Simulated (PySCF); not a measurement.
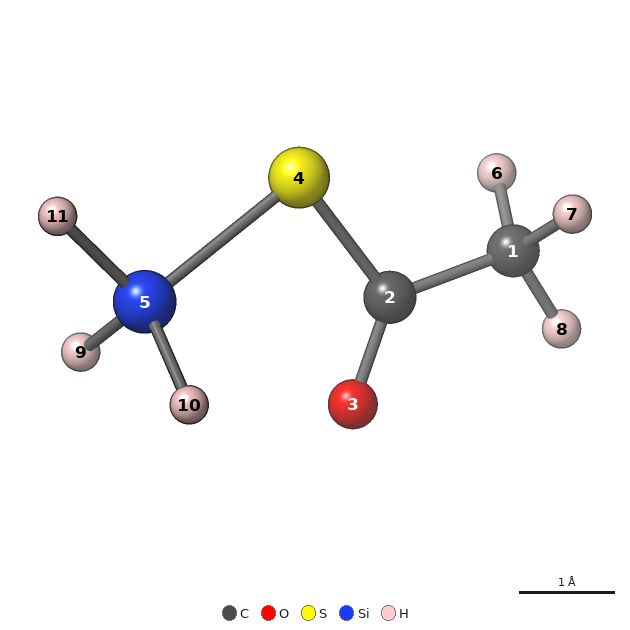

Orthographic view. Atoms fade into the background with distance from the viewer. Computed geometry: PBE0-D3(BJ)/def2-SVP optimisation. No frequency run is at hand to confirm it as a minimum.

Write a Z-matrix (Å, degrees) in the order of the atom numbers, with these reference atoms: 2 to 1; 3 to 2, 1; 4 to 2, 3, 1; 5 to 4, 2, 3; 6 to 1, 2, 3; 7 to 1, 6, 2; 8 to 1, 6, 7; 9 to 5, 4, 2; 10 to 5, 9, 3; 11 to 5, 10, 9.

```
C  
C    1   1.502
O    2   1.203   1   124.4
S    2   1.798   3   121.6   1  -179.9
Si   4   2.169   2    95.3   3     0.7
H    1   1.100   2   110.1   3   122.2
H    1   1.100   6   107.4   2  -119.6
H    1   1.097   6   110.2   7  -119.9
H    5   1.487   4   110.9   2   -63.2
H    5   1.487   9   111.8   3   -71.4
H    5   1.492  10   110.0   9   122.5
```

Time and hardware: the PBE0-D3(BJ)/def2-SVP geometry optimisation behind this (11 atoms in its input) took 29 s of wall time on one thread of Arm Neoverse V1, with a peak memory of 0.45 GiB. The host was shared with other jobs, which can slow a run.
